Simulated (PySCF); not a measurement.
**CH6NOSSi3 (SMILES N#C[SiH]S[SiH2]O[SiH3]) (doublet): density, localisation and related maps**

```xyz
13

N    -1.5988    2.3326   -0.3114
C    -1.9263    1.2341   -0.4359
Si   -2.5695   -0.4867   -0.3976
S    -1.1489   -2.0340    0.0176
Si    0.2692   -1.1076    1.3535
O     1.1003   -0.0056    0.5425
Si    1.9595    0.7537   -0.6219
H    -3.2756   -0.8457   -1.6118
H     1.1265   -2.2115    1.7360
H    -0.4629   -0.4062    2.3910
H     2.1664   -0.2108   -1.7025
H     3.2130    1.0983    0.0418
H     1.1428    1.8899   -1.0189
```

Geometry: GFN2-xTB.

Level of theory: UKS B3LYP, pcH-1 on C H N O S Si, non-relativistic, mean-field spin-orbit, GIAO (PySCF 2.14.0, density-fitted response routines).

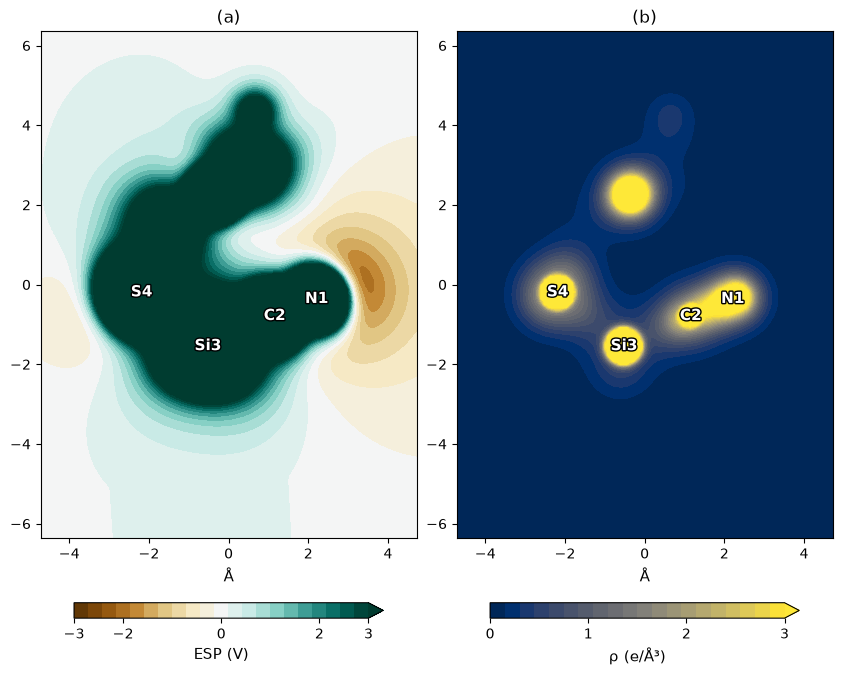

Figure 1. (a) electrostatic potential; (b) total electron density on the plane of atoms C2, Si3 and S4.

Question: What do the fields say about this system?

Answer: The section cuts through N, C, Si and S sites. C–N (1.15 Å): ρ at the midpoint is about 3.6 e/Å³. C–Si (1.84 Å): ρ at the midpoint is about 0.92 e/Å³. Si–S (2.14 Å): ρ at the midpoint is about 0.81 e/Å³. In this plane, outside the dense part of the molecule, the potential is most negative (−1.9 V) near N1.

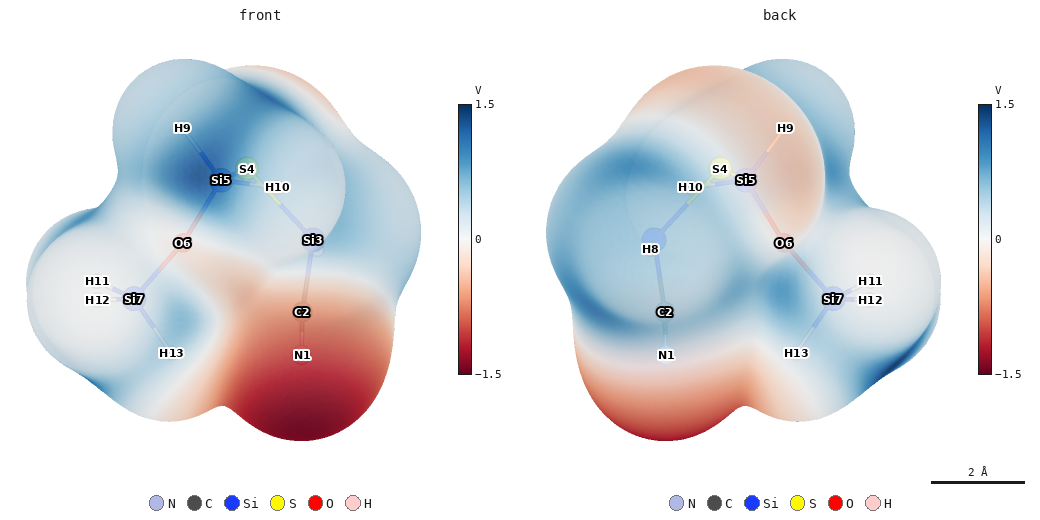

Figure 2. The electrostatic potential painted on the density surface at 0.001 e/bohr³, seen from the front and from behind; the colour scale runs from red (negative) to blue (positive).

Question: Describe the electrostatic potential map.

Answer: The most negative region (about −1.5 V) lies over N1, the most positive (about +1.3 V) over Si5 and Si7. N1 is a likely acceptor of a hydrogen bond.

The PySCF run behind this (13 atoms in its input) took 3.3 min of wall time on one thread of Intel Xeon at 2.5 GHz, with a peak memory of 0.97 GiB. The host was shared with other jobs.
